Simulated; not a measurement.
Input

```
crystal:
  periodic: [false, false, false]
  atoms:
    - { symbol: Al, position_ang: [-0.103409, 0.582172, -0.142589] }
    - { symbol: H, position_ang: [0.038209, -0.256604, 2.481911] }
    - { symbol: O, position_ang: [1.441191, -0.126546, -0.358138] }
    - { symbol: H, position_ang: [1.639315, -0.814923, -1.010243] }
    - { symbol: O, position_ang: [-1.603855, -0.016596, -0.71311] }
    - { symbol: H, position_ang: [-1.727317, -0.860776, -1.17481] }
    - { symbol: S, position_ang: [-0.16706, 2.592794, 0.841001] }
    - { symbol: H, position_ang: [1.18411, 2.53492, 1.029439] }
    - { symbol: H, position_ang: [-0.082682, 0.438058, 2.309539] }
basis:
  gaussian: { orbitals: def2-SVP }
hamiltonian:
  xc: pbe
  dispersion: d4
relax:
  f_tol: 0.03
  max_steps: 50
output:
  orbitals: {}
```

Run with:

```sh
dft run input.yaml --threads 2 --pin off --max-ram 3072MiB --backend cpu --events-out ev --progress --plain --runs-dir out
```

The fields are those of the relaxed geometry.

Level of theory: RKS PBE-D4/def2-SVP.

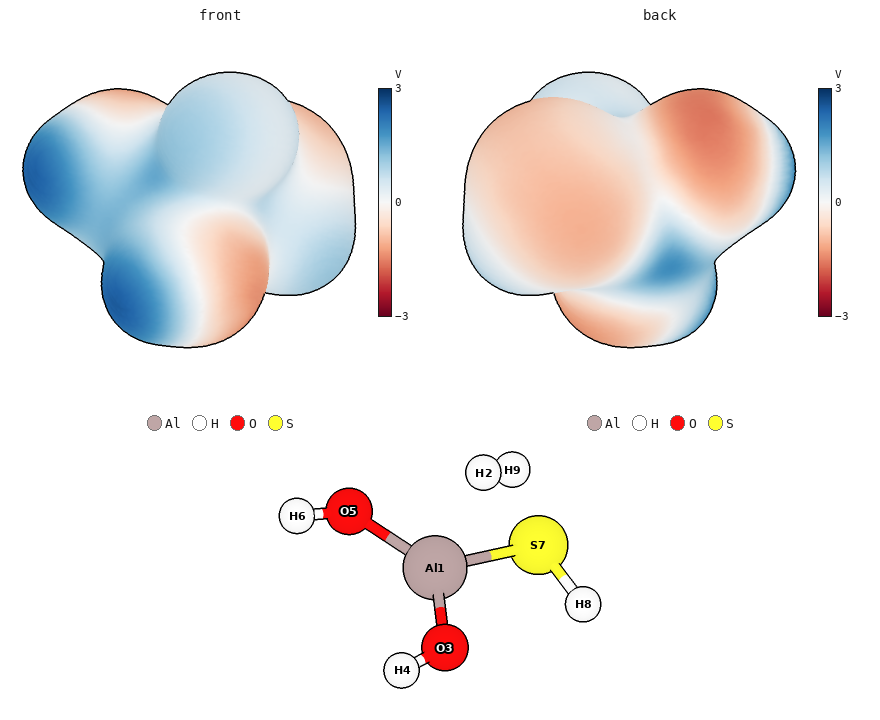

AlH$_{3}$O$_{2}$S···H$_{2}$. The molecular electrostatic potential painted on the density surface at 0.002 e/bohr³, seen from the front and from behind; red is negative and blue positive. The bare structure is drawn below in the same view.

### Which sites attract a positive test charge, and which a negative one?

A positive charge is drawn to the negative regions and a negative charge to the positive ones. The most negative region (about −1.5 V) lies over O5, the most positive (about +2.4 V) over H4 and H6. O5 is a likely acceptor of a hydrogen bond.

The PBE-D4/def2-SVP relaxation behind this (9 atoms in its input) took 14 s (wall time) on 2 threads of Arm Neoverse V2, with a peak memory of 0.13 GiB. The host was shared with other jobs. The program was a development build.
